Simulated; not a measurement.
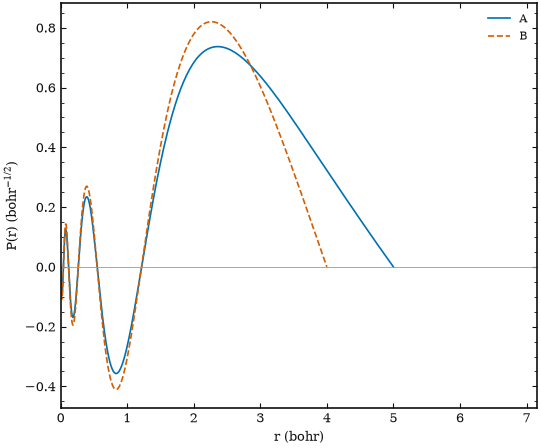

The neutral tennessine atom in [Rn] 5f14 6d10 7s2 7p5 was computed in two surroundings: the hard spherical wall at 4 bohr; the hard spherical wall at 5 bohr. Theory: scalar-relativistic Kohn-Sham, PBEsol, spin-unpolarised, spherical densities, point nucleus (computed with the in-house radial solver).

The plot shows P(r) = r R(r) of the 7p orbital in both runs (large components where relativistic).

Q: Which curve belongs to which run?

Answer: A is the hard spherical wall at 5 bohr (⟨r⟩ = 2.56 bohr, eigenvalue −3.08 eV); B is the hard spherical wall at 4 bohr (⟨r⟩ = 2.29 bohr, eigenvalue 2.63 eV). The tighter surroundings squeeze the orbital.

Of two timed runs behind this, the shorter took 0.31 s of wall time and the longer 0.37 s, on one thread (processor not recorded).
